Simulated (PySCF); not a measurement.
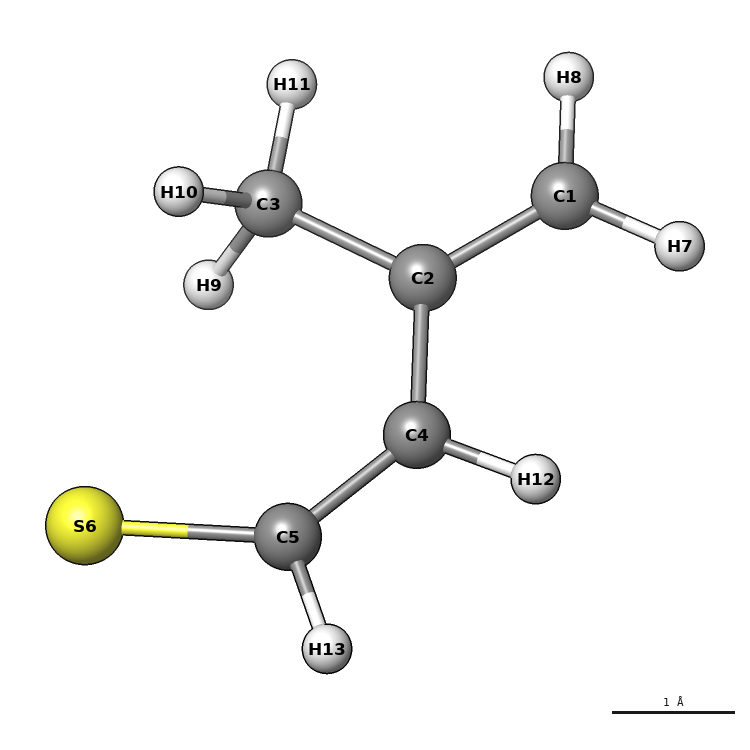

The atoms are numbered. State: charge −1, singlet. The computed structure is the end point of a PBE0-D3(BJ)/def2-SVP optimisation. No frequency run is at hand to confirm it as a minimum.

### Describe the coordination of atom 3.

C3 has 4 neighbours (C2 at 1.50, H9 at 1.10, H10 at 1.10, H11 at 1.10 Å); the arrangement is tetrahedral.

### How are the neighbours of atom 2 arranged?

C2 has 3 neighbours (C1 at 1.36, C3 at 1.50, C4 at 1.45 Å); the arrangement is trigonal planar.

### Describe the coordination of atom 5.

C5 has 3 neighbours (C4 at 1.38, S6 at 1.71, H13 at 1.11 Å); the arrangement is trigonal planar.

### Describe the coordination of atom 4.

C4 has 3 neighbours (C2 at 1.45, C5 at 1.38, H12 at 1.10 Å); the arrangement is trigonal planar.

### What is the dihedral angle C2–C4–C5–S6?

0° in size, that is syn (eclipsed).

Timing: the PBE0-D3(BJ)/def2-SVP geometry optimisation behind this (13 atoms in its input) needed 32 s on one thread (processor not recorded).
